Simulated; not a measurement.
## Run report: CH4FSe, geometry relaxation

- system: CH4FSe, multiplicity 2
- method: UKS BLYP-D4/def2-SVP

The input holds or restrains some coordinates. It belongs to a series of runs on one base structure; here: pulled along the bonds that form and break, towards end B. Figures and captions count atoms from 1; the log counts them from 0 in places.

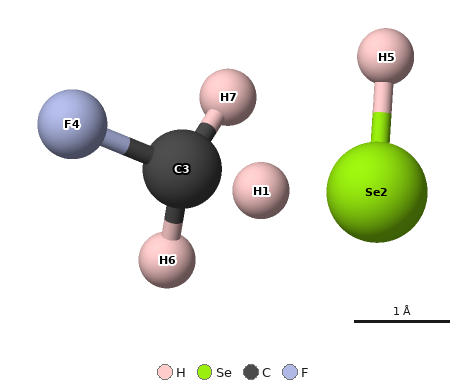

**Figure 1.** The starting structure (ball-and-stick view, seen at a tilt; atoms are numbered from 1 in the order of the input).

The input
```yaml
crystal:
  periodic: [false, false, false]
  atoms:
    - { symbol: H, position_ang: [0.0218, -0.4498, 0.2596] }
    - { symbol: Se, position_ang: [1.3956, -1.4013, 1.3491] }
    - { symbol: C, position_ang: [-0.7784, 0.357, -0.5331] }
    - { symbol: F, position_ang: [-1.0865, 1.4317, 0.2141] }
    - { symbol: H, position_ang: [2.2989, -0.3803, 0.8682] }
    - { symbol: H, position_ang: [-1.6725, -0.2097, -0.7701] }
    - { symbol: H, position_ang: [-0.1789, 0.6524, -1.3878] }
magnetization:
  spin_polarized: true
  initial_magnetization: 1
basis:
  gaussian: { orbitals: def2-SVP }
hamiltonian:
  xc: blyp
  dispersion: d4
relax:
  f_tol: 0.15
  max_steps: 25
  restrain:
    - { distance: [0, 2], at: 1.07, k: 30.0 }
    - { distance: [1, 0], at: 2.81, k: 30.0 }
output:
  orbitals: {}
```

Launch command:
```bash
dft run input.yaml --threads 2 --pin off --max-ram 3072MiB --backend cpu --events-out ev --progress --plain --runs-dir out
```

Output
```
The last accepted step is kept in [file] (removed where the run ends without a failure and the disk answers)
Engine: dft, x86_64-unknown-linux-gnu
Functional definition: BLYP
  parameter beta = 0.0042
  parameter a = 0.04918
  parameter b = 0.132
  parameter c = 0.2533
  parameter d = 0.349
  exchange = b88_x(beta = beta)
  correlation = lyp_c(a = a, b = b, c = c, d = d)
884 factors; their error is unknown
mean field evaluation 1: about -69150.6851 eV, gradient 3.0e1 eV
mean field evaluation 2: about -69135.9247 eV, gradient 5.6e1 eV
mean field evaluation 4: about -69155.7070 eV, gradient 6.5e0 eV
mean field evaluation 8: about -69155.8412 eV, gradient 2.2e-1 eV
mean field evaluation 16: about -69155.7218 eV, gradient 2.3e-4 eV
mean field -69155.72181707 eV, -2541.4259013456 hartree, gradient 1.6e-5 eV, S^2 0.752795; 3 other end points of the search recorded, 0 dependent functions left out
the calculation of the forces begins
reference -69155.72207414 eV, -2541.4259107924 hartree; 27, 26 occupied and 53, 54 virtual orbitals, 884 factors
relax step   1: F+E_penalty+E_count = -69155.89962013 eV  Δ(F+E_penalty+E_count) = +0.000e0 eV  max|allowed force component| = 1.966e0 eV/Å  E_restraint = 11.45857005 eV  max|allowed force component, restraints' pulls added| = 2.346e1 eV/Å  Δτ_max = 0.0000 Å  (67 SCF iters, accepted)
  distance H 0 - C 2 = 1.3855 Å
  distance Se 1 - H 0 = 1.9949 Å
these checks for a lower state are left out or cut short: starts, cluster_reference, orbital_swaps, neighbouring_geometries, increment
884 factors; their error is unknown
mean field evaluation 32: about -69156.2853 eV, gradient 4.9e-1 eV
mean field -69156.16920564 eV, -2541.4423425722 hartree, gradient 5.2e-6 eV, S^2 0.751451; 0 other end points of the search recorded, 0 dependent functions left out
the calculation of the forces begins
reference -69156.16946401 eV, -2541.4423520671 hartree; 27, 26 occupied and 53, 54 virtual orbitals, 884 factors
relax step   2: F+E_penalty+E_count = -69156.32941052 eV  Δ(F+E_penalty+E_count) = -4.298e-1 eV  max|allowed force component| = 1.036e0 eV/Å  E_restraint = 3.16547333 eV  max|allowed force component, restraints' pulls added| = 1.140e1 eV/Å  Δτ_max = 0.1964 Å  (64 SCF iters, accepted)
  distance H 0 - C 2 = 1.1712 Å
  distance Se 1 - H 0 = 2.3619 Å
these checks for a lower state are left out or cut short: starts, cluster_reference, orbital_swaps, neighbouring_geometries, increment
884 factors; their error is unknown
mean field -69156.12004672 eV, -2541.4405360153 hartree, gradient 6.3e-8 eV, S^2 0.751438; 0 other end points of the search recorded, 0 dependent functions left out
the calculation of the forces begins
reference -69156.12030845 eV, -2541.4405456336 hartree; 27, 26 occupied and 53, 54 virtual orbitals, 884 factors
relax step   3: F+E_penalty+E_count = -69156.26875532 eV  Δ(F+E_penalty+E_count) = +6.066e-2 eV  max|allowed force component| = 1.737e0 eV/Å  E_restraint = 0.20678841 eV  max|allowed force component, restraints' pulls added| = 2.516e0 eV/Å  Δτ_max = 0.1948 Å  (92 SCF iters, accepted)
  distance H 0 - C 2 = 1.0422 Å
  distance Se 1 - H 0 = 2.6959 Å
these checks for a lower state are left out or cut short: starts, cluster_reference, orbital_swaps, neighbouring_geometries, increment
884 factors; their error is unknown
mean field evaluation 64: about -69156.2447 eV, gradient 1.2e-1 eV
mean field -69156.24665042 eV, -2541.4451886155 hartree, gradient 4.6e-6 eV, S^2 0.751438; 0 other end points of the search recorded, 0 dependent functions left out
the calculation of the forces begins
reference -69156.24691542 eV, -2541.4451983538 hartree; 27, 26 occupied and 53, 54 virtual orbitals, 884 factors
relax step   4: F+E_penalty+E_count = -69156.38682421 eV  Δ(F+E_penalty+E_count) = -1.181e-1 eV  max|allowed force component| = 3.314e-1 eV/Å  E_restraint = 0.01447065 eV  max|allowed force component, restraints' pulls added| = 5.186e-1 eV/Å  Δτ_max = 0.1445 Å  (57 SCF iters, accepted)
  distance H 0 - C 2 = 1.1004 Å
  distance Se 1 - H 0 = 2.8164 Å
these checks for a lower state are left out or cut short: starts, cluster_reference, orbital_swaps, neighbouring_geometries, increment
884 factors; their error is unknown
mean field -69156.24653580 eV, -2541.4451844030 hartree, gradient 7.0e-6 eV, S^2 0.751431; 0 other end points of the search recorded, 0 dependent functions left out
the calculation of the forces begins
reference -69156.24680202 eV, -2541.4451941866 hartree; 27, 26 occupied and 53, 54 virtual orbitals, 884 factors
relax step   5: F+E_penalty+E_count = -69156.38623029 eV  Δ(F+E_penalty+E_count) = +5.939e-4 eV  max|allowed force component| = 5.754e-1 eV/Å  E_restraint = 0.00978377 eV  max|allowed force component, restraints' pulls added| = 1.108e-1 eV/Å  Δτ_max = 0.1125 Å  (51 SCF iters, accepted)
  distance H 0 - C 2 = 1.0954 Å
  distance Se 1 - H 0 = 2.8126 Å
884 factors; their error is unknown
mean field evaluation 96: about -69139.9274 eV, gradient 4.9e1 eV
mean field evaluation 128: about -69156.2262 eV, gradient 8.8e-1 eV
```

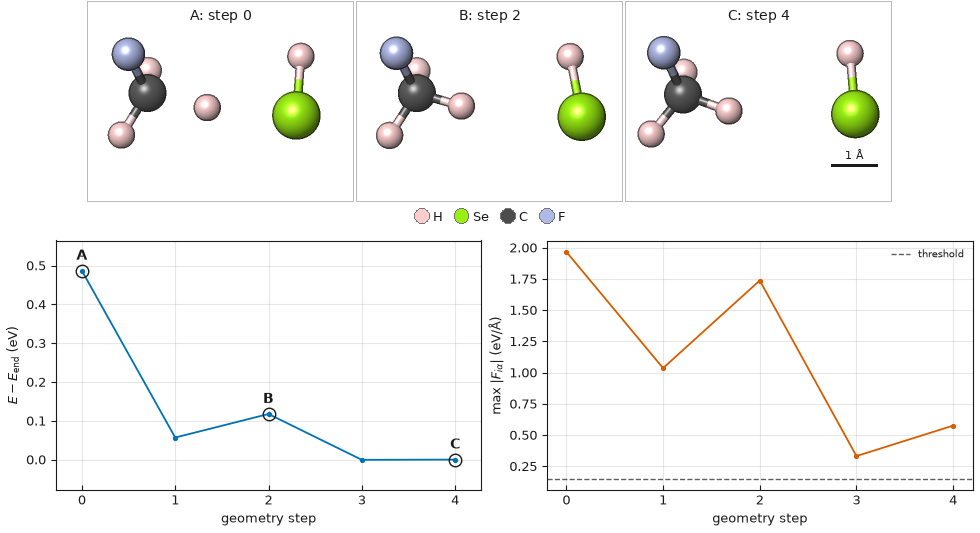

**Figure 2.** Frames of the restrained relaxation (ball-and-stick view, seen at a tilt) above the curves, on which the letters mark them (the first geometry is step 0 here and step 1 in the log).

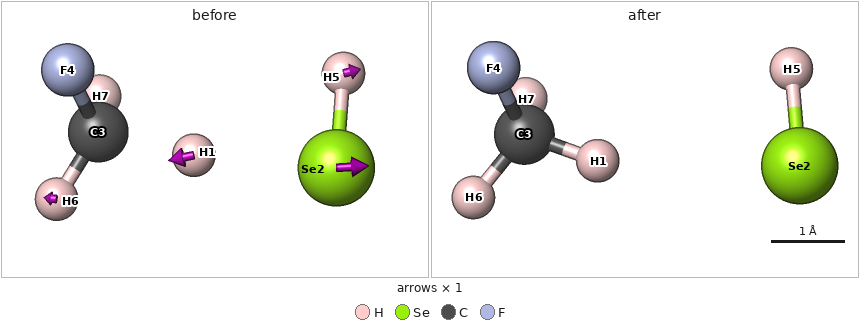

**Figure 3.** Before (left) and after (right) the restrained relaxation, at one scale (ball-and-stick view, seen at a tilt). The pink arrows give the displacements, at true length. The energy falls by 0.487 eV in 4 geometry steps. Largest force component: 2 eV/Å at the start, 0.58 eV/Å at the end. Se2 moves most after the best rigid fit: 0.46 Å. By element the largest moves are Se 0.46 Å, H 0.37 Å, F 0.07 Å, C 0.07 Å. Among the contacts that change: H1–C3 1.386 → 1.095 Å, C3–F4 1.345 → 1.392 Å, Se2–H5 1.446 → 1.491 Å, C3–H6 1.085 → 1.114 Å. Among the angles that change: H6–C3–H7 115.2° → 109.3°. (Atoms are counted from 1 in the order of the input.)

```
mean field -69156.24653580 eV, -2541.4451844030 hartree, gradient 7.0e-6 eV, S^2 0.751431; 4 other end points of the search recorded, 0 dependent functions left out
the calculation of the forces begins
reference -69156.24680202 eV, -2541.4451941866 hartree; 27, 26 occupied and 53, 54 virtual orbitals, 884 factors
Total energy: -69156.38649651 eV, -2541.4503278644 hartree
Atom 0 at    -0.282616    -0.369366     0.060901 Å, force     0.320139    -0.406828     0.327396 eV/Å
Atom 1 at     1.754127    -1.572664     1.582234 Å, force    -0.018976    -0.034592     0.021463 eV/Å
Atom 2 at    -0.841541     0.356301    -0.539871 Å, force    -0.414002     0.575442    -0.307181 eV/Å
Atom 3 at    -1.125138     1.490772     0.214887 Å, force     0.030563    -0.104718    -0.019848 eV/Å
Atom 4 at     2.515522    -0.434647     0.991887 Å, force     0.023113     0.032458    -0.013228 eV/Å
Atom 5 at    -1.790770    -0.112493    -0.886174 Å, force     0.061624    -0.004740     0.002110 eV/Å
Atom 6 at    -0.229584     0.642098    -1.423864 Å, force    -0.002460    -0.057023    -0.010713 eV/Å
Dipole moment:     0.134563    -0.186854    -0.230026 e Å
```

Trajectory as extended XYZ (Å, eV, eV/Å), 5 frames, from step=1 to step=5
```
7
Properties=species:S:1:pos:R:3:forces:R:3 step=1 energy=-69155.89962
H     0.0218   -0.4498    0.2596   -1.1591   1.0413  -1.3498
Se    1.3956   -1.4013    1.3491   -0.8044  -0.5892   0.1795
C    -0.7784    0.3570   -0.5331    1.5587  -1.1760   1.9664
F    -1.0865    1.4317    0.2141   -0.2409   0.7163   0.4563
H     2.2989   -0.3803    0.8682    0.6627   0.7021  -0.3129
H    -1.6725   -0.2097   -0.7701   -0.5341  -0.6572  -0.2392
H    -0.1789    0.6524   -1.3878    0.5170  -0.0373  -0.7004
7
Properties=species:S:1:pos:R:3:forces:R:3 step=2 energy=-69156.32941
H    -0.1104   -0.3553    0.1493   -0.4678   0.4325  -0.7073
Se    1.5102   -1.4857    1.4434   -0.1617  -0.1817   0.0698
C    -0.7674    0.3485   -0.5175    0.9176  -1.0356   1.0004
F    -1.0881    1.4363    0.2175   -0.3358   0.9832   0.5531
H     2.3040   -0.3782    0.8682    0.1831   0.1916  -0.0780
H    -1.6735   -0.2151   -0.7706   -0.3125  -0.2965  -0.3481
H    -0.1748    0.6495   -1.3903    0.1770  -0.0934  -0.4899
7
Properties=species:S:1:pos:R:3:forces:R:3 step=3 energy=-69156.26875
H    -0.2010   -0.2895    0.0660    1.6458  -1.7369   1.4972
Se    1.6484   -1.5746    1.5480    0.1684   0.3170  -0.1860
C    -0.7779    0.3539   -0.5166   -1.0980   1.1773  -1.2379
F    -1.1010    1.4606    0.2229   -0.2419   0.6004   0.2910
H     2.3003   -0.3864    0.8733   -0.1392  -0.3155   0.1954
H    -1.6862   -0.2121   -0.7896   -0.2444   0.0091  -0.3290
H    -0.1826    0.6481   -1.4039   -0.0908  -0.0513  -0.2307
7
Properties=species:S:1:pos:R:3:forces:R:3 step=4 energy=-69156.38682
H    -0.2622   -0.3586    0.0754    0.2704  -0.3236   0.2336
Se    1.7628   -1.5890    1.5978    0.0347   0.0800  -0.0465
C    -0.8255    0.3646   -0.5333   -0.3314   0.0807  -0.3106
F    -1.1184    1.4867    0.2175   -0.0538   0.1472   0.0704
H     2.4190   -0.4155    0.9374   -0.0280  -0.0755   0.0508
H    -1.7668   -0.1311   -0.8780    0.1337   0.1079   0.0149
H    -0.2089    0.6429   -1.4167   -0.0256  -0.0166  -0.0127
7
Properties=species:S:1:pos:R:3:forces:R:3 step=5 energy=-69156.38623
H    -0.2826   -0.3694    0.0609    0.3201  -0.4068   0.3274
Se    1.7541   -1.5727    1.5822   -0.0190  -0.0346   0.0215
C    -0.8415    0.3563   -0.5399   -0.4140   0.5754  -0.3072
F    -1.1251    1.4908    0.2149    0.0306  -0.1047  -0.0198
H     2.5155   -0.4346    0.9919    0.0231   0.0325  -0.0132
H    -1.7908   -0.1125   -0.8862    0.0616  -0.0047   0.0021
H    -0.2296    0.6421   -1.4239   -0.0025  -0.0570  -0.0107
```

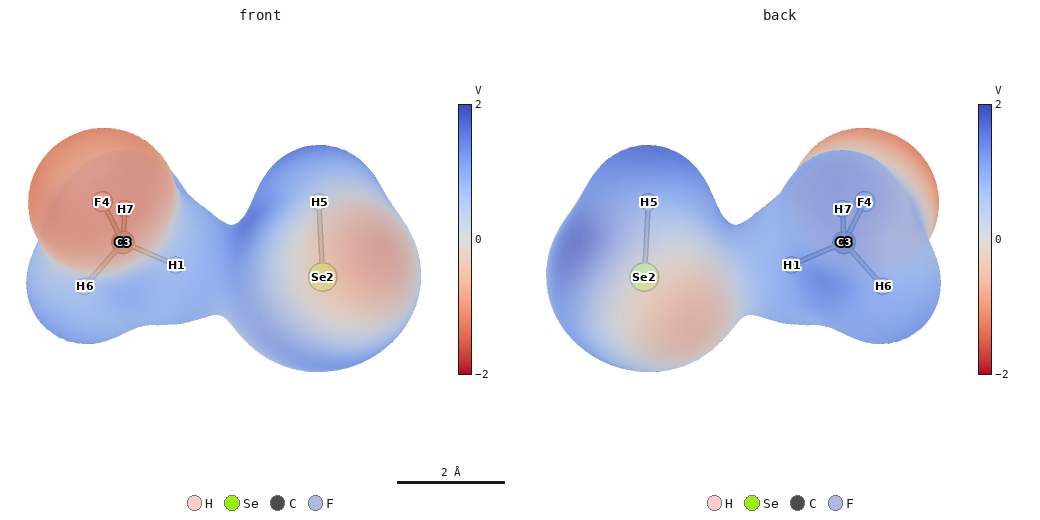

**Figure 4.** The molecular electrostatic potential painted on the density surface at 0.004 e/bohr³, seen face on and from behind; red is negative and blue positive.

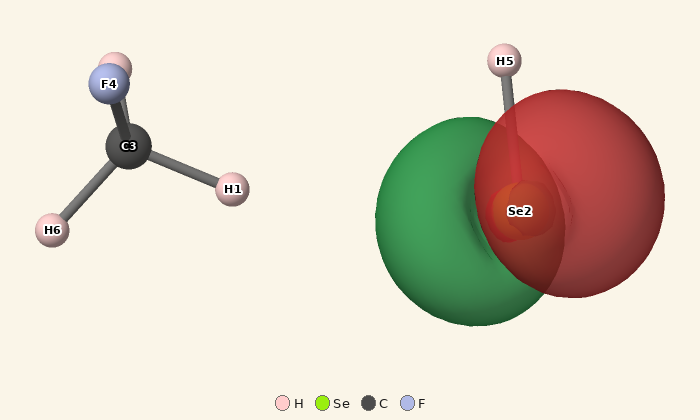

**Figure 5.** The HOMO (α) at ±0.2 Å⁻³ᐟ² (green and red are the two phases), seen face on. Its energy is −5.75 eV.

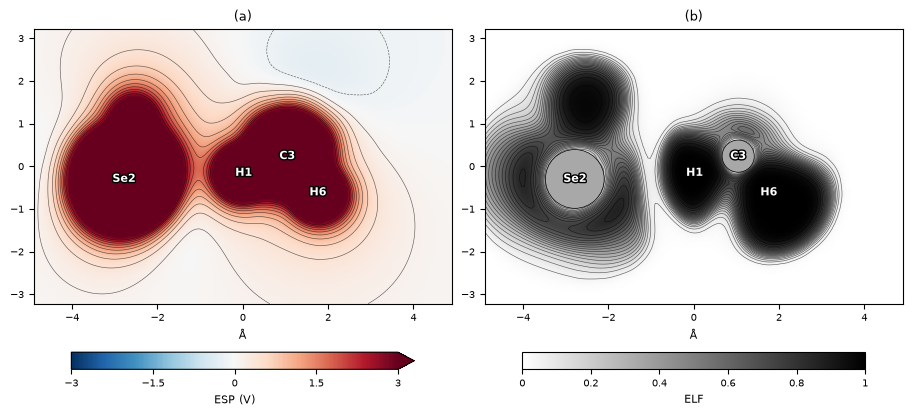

**Figure 6.** (a) molecular electrostatic potential; (b) electron localisation function on the plane of atoms H1, C3 and H6. Grey discs, where drawn, cover atomic cores. C–H (1.10 Å): the ELF climbs to about 1 towards the hydrogen, as it does in any bond to H (a covalent bond by its length). The potential has no marked negative region in this plane.

Results in brief

| quantity | value |
| --- | --- |
| outcome | converged under the restraints of the input |
| total energy | −69156.3865 eV |
| mean-field energy | −69156.2468 eV |
| ⟨S²⟩ | 0.751 |
| largest force (length of the vector) at the end, held atoms and coordinates included | 0.773 eV/Å |
| hardware | 2 threads of AMD EPYC (Zen 5), 16 GiB of memory available, shared host |
| wall time | 7.2 s (CPU time 14 s) |
| peak memory | 0.2 GiB |
